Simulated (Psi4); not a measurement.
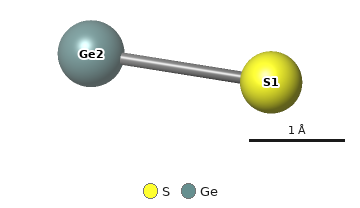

The input geometry (ball-and-stick view, seen at a tilt; atoms are numbered from 1 in the order of the input). Sticks mark near contacts. Bond lengths as drawn: Ge–S 2.01 Å.

GeS: polarizability calculation

- system: GeS (germanium sulfide (GeS)), SMILES [S+]#[Ge-]
- method: PBE0/cc-pVDZ, RKS (Psi4 1.11)

Input (ges.in)
```
memory 1600 MB

molecule geom {
  0 1
  S      0.000000     0.000000     0.000000
  Ge     0.000000     0.000000     2.012086
  units angstrom
  symmetry c1
}

set globals {
  basis                cc-pVDZ
  reference            rks
  puream               true
  scf_type             pk
  dft_radial_points    99
  dft_spherical_points 590
}

properties('pbe0', properties=['dipole_polarizabilities'])
```

Hardware: 1 thread of Intel Xeon (Sapphire Rapids), 64 GiB of memory available, shared host.

Launch command:
```bash
psi4 ges.in ges.out -n 1
```

Output
```
Psi4 1.11 release

   => Loading Basis Set <=

    Name: CC-PVDZ
    Role: ORBITAL
    Keyword: BASIS

         ---------------------------------------------------------
                                   SCF
                              RKS Reference
                        1 Threads,   1525 MiB Core
         ---------------------------------------------------------

  ==> Geometry <==

    Molecular point group: c1
    Full point group: C_inf_v

    Geometry (in Angstrom), charge = 0, multiplicity = 1:

       Center              X                  Y                   Z               Mass
    ------------   -----------------  -----------------  -----------------  -----------------
         S            0.000000000000     0.000000000000    -1.404582146376    31.972071174400
         GE           0.000000000000     0.000000000000     0.607503853624    73.921177761000

  Running in c1 symmetry.

  Rotational constants: A = ************  B =      0.18657  C =      0.18657 [cm^-1]
  Rotational constants: A = ************  B =   5593.10207  C =   5593.10207 [MHz]
  Nuclear repulsion =  134.655641887593276

  Charge       = 0
  Multiplicity = 1
  Electrons    = 48
  Nalpha       = 24
  Nbeta        = 24

  ==> Algorithm <==

  SCF Algorithm Type is PK.
  DIIS enabled.
  MOM disabled.
  Fractional occupation disabled.
  Guess Type is SAD.
  Energy threshold   = 1.00e-06
  Density threshold  = 1.00e-06
  Integral threshold = 1.00e-12

  ==> Primary Basis <==

  Basis Set: CC-PVDZ
    Blend: CC-PVDZ
    Number of shells: 19
    Number of basis functions: 45
    Number of Cartesian functions: 48
    Spherical Harmonics?: true
    Max angular momentum: 2

  ==> DFT Potential <==

   => LibXC <=

    Version 7.1.2

   => Composite Functional: PBE0 <=

    PBE0 Hyb-GGA Exchange-Correlation Functional

    Deriv               =              1
    GGA                 =           TRUE
    Meta                =          FALSE

    Exchange Hybrid     =           TRUE
    MP2 Hybrid          =          FALSE

   => Exchange Functionals <=

    0.7500   Perdew, Burke & Ernzerhof

   => Exact (HF) Exchange <=

    0.2500               HF

   => Correlation Functionals <=

    1.0000   Perdew, Burke & Ernzerhof

   => LibXC Density Thresholds  <==

    XC_HYB_GGA_XC_PBEH:  1.00E-15

   => Molecular Quadrature <=

    Radial Scheme          =       TREUTLER
    Pruning Scheme         =           NONE
    Nuclear Scheme         =       TREUTLER

    Blocking Scheme        =         OCTREE
    BS radius alpha        =              1
    Pruning alpha          =              1
    Radial Points          =             99
    Spherical Points       =            590
    Total Points           =         106536
    Total Blocks           =            900
    Max Points             =            256
    Max Functions          =             45
    Weights Tolerance      =       1.00E-15

  ==> Integral Setup <==

  Using in-core PK algorithm.
   Calculation information:
      Number of atoms:                   2
      Number of AO shells:              19
      Number of primitives:            140
      Number of atomic orbitals:        48
      Number of basis functions:        45

      Integral cutoff                 1.00e-12
      Number of threads:                 1

  Performing in-core PK
  Using 1072260 doubles for integral storage.
  We computed 18145 shell quartets total.
  Whereas there are 18145 unique shell quartets.

  ==> DiskJK: Disk-Based J/K Matrices <==

    J tasked:                  Yes
    K tasked:                  Yes
    wK tasked:                  No
    Memory [MiB]:             1011
    Schwarz Cutoff:          1E-12

  Cached 100.0% of DFT collocation blocks in 0.130 [GiB].

  Minimum eigenvalue in the overlap matrix is 1.7485819617E-02.
  Reciprocal condition number of the overlap matrix is 5.9134273355E-03.
    Using symmetric orthogonalization.

  ==> Pre-Iterations <==

  SCF Guess: Superposition of Atomic Densities via on-the-fly atomic UHF (no occupation information).

   -------------------------
    Irrep   Nso     Nmo
   -------------------------
     A         45      45
   -------------------------
    Total      45      45
   -------------------------

  ==> Iterations <==

                        Total Energy        Delta E     RMS |[F,P]|

   @RKS iter SAD: -2470.99935599741502   -2.47100e+03   0.00000e+00
   @RKS iter   1: -2474.05265529551934   -3.05330e+00   2.51822e-02 ADIIS/DIIS
   @RKS iter   2: -2473.86197120044835    1.90684e-01   2.88598e-02 ADIIS/DIIS
   @RKS iter   3: -2474.77503246415154   -9.13061e-01   4.00460e-03 ADIIS/DIIS
   @RKS iter   4: -2474.77303255320976    1.99991e-03   3.92250e-03 ADIIS/DIIS
   @RKS iter   5: -2474.79803488762082   -2.50023e-02   2.87509e-04 ADIIS/DIIS
   @RKS iter   6: -2474.79816367934882   -1.28792e-04   5.85855e-05 DIIS
   @RKS iter   7: -2474.79816836590817   -4.68656e-06   1.61705e-05 DIIS
   @RKS iter   8: -2474.79816879245436   -4.26546e-07   9.93405e-07 DIIS
  Energy and wave function converged.

  ==> Post-Iterations <==

   Electrons on quadrature grid:
      Ntotal   =   48.0000000418 ; deviation = 4.182e-08

    Orbital Energies [Eh]
    ---------------------

    Doubly Occupied:

       1A   -399.176475     2A    -89.027789     3A    -49.993752
       4A    -44.476015     5A    -44.476015     6A    -44.473456
       7A     -7.997549     8A     -6.338331     9A     -5.930572
      10A     -5.929921    11A     -5.929921    12A     -4.493431
      13A     -4.493431    14A     -4.486295    15A     -1.284205
      16A     -1.284205    17A     -1.280386    18A     -1.278768
      19A     -1.278768    20A     -0.723609    21A     -0.467135
      22A     -0.291281    23A     -0.291281    24A     -0.290077

    Virtual:

      25A     -0.084007    26A     -0.084007    27A      0.058628
      28A      0.209838    29A      0.292653    30A      0.292653
      31A      0.295151    32A      0.374222    33A      0.374222
      34A      0.383839    35A      0.383839    36A      0.422788
      37A      0.547839    38A      0.547839    39A      0.642325
      40A      0.642325    41A      0.678667    42A      0.756387
      43A      0.822689    44A      0.822689    45A      1.167148

    Final Occupation by Irrep:
              A
    DOCC [    24 ]
    NA   [    24 ]
    NB   [    24 ]

  @RKS Final Energy: -2474.79816879245436

   => Energetics <=

    Nuclear Repulsion Energy =            134.6556418875932764
    One-Electron Energy =               -3712.3550105828085179
    Two-Electron Energy =                1181.5890344383328738
    DFT Exchange-Correlation Energy =     -78.6878345355719944
    Empirical Dispersion Energy =           0.0000000000000000
    VV10 Nonlocal Energy =                  0.0000000000000000
    Total Energy =                      -2474.7981687924543621

Computation Completed

Properties will be evaluated at   0.000000,   0.000000,   0.000000 [a0]

Properties computed using the PBE0 density matrix

 Multipole Moments:

 ------------------------------------------------------------------------------------
     Multipole            Electronic (a.u.)      Nuclear  (a.u.)        Total (a.u.)
 ------------------------------------------------------------------------------------

 L = 1.  Multiply by 2.5417464519 to convert [e a0] to [Debye]
 Dipole X            :          0.0000000            0.0000000            0.0000000
 Dipole Y            :         -0.0000000            0.0000000           -0.0000000
 Dipole Z            :          6.5671432           -5.7319003            0.8352428
 Magnitude           :                                                    0.8352428

 ------------------------------------------------------------------------------------

         ---------------------------------------------------------
                       CPSCF Linear Response Solver
         ---------------------------------------------------------

   ==> Requested Responses <==

    Dipole polarizabilities

   ==> Coupled-Perturbed RKS Solver <==

    Maxiter             =         100
    Convergence         =   1.000E-06
    Number of equations =           3
   -----------------------------------------------------
     Iter   Residual RMS      Max RMS  Remain  Time [s]
   -----------------------------------------------------
    Guess      3.173e+00    4.045e+00       3         0
        1      7.514e-01    1.231e+00       3         1
        2      1.507e-01    2.547e-01       3         1
        3      1.952e-02    3.841e-02       3         2
        4      3.459e-03    7.454e-03       3         2
        5      6.130e-04    1.650e-03       3         3
        6      7.436e-05    2.128e-04       3         3
        7      6.549e-06    1.904e-05       1         4
        8      8.055e-07    1.809e-06       1         4
        9      2.544e-07    1.559e-07       0         4
   -----------------------------------------------------

    Solver has converged.

   ==> Response Properties <==

    => Dipole polarizabilities <=

              X          Y          Z
    ----- ---------- ---------- ----------
      X     27.32143    0.00000   -0.00000
      Y      0.00000   27.32143    0.00000
      Z      0.00000   -0.00000   63.19700

	total time  =         12 seconds =       0.20 minutes

    Psi4 run time: 0:00:12.40
```

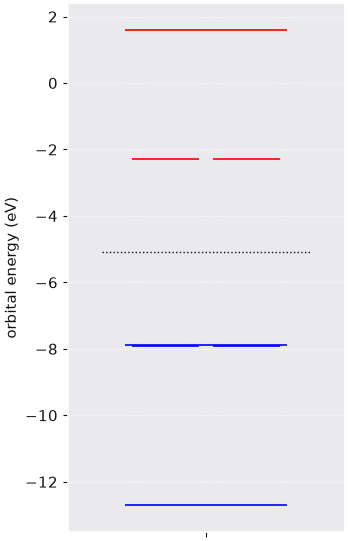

Orbital energies near the frontier; the dotted line parts filled from empty levels, and levels within 0.02 eV of each other stand side by side. Highest filled −7.89 eV, lowest empty −2.29 eV, 5.60 eV apart.

Key numbers

```csv
quantity,value
outcome,converged
total energy,−2474.798169 hartree
basis functions,45
HOMO,−7.89 eV
LUMO,−2.29 eV
dipole moment,2.12 D
wall time,14 s
peak memory,0.56 GiB
```
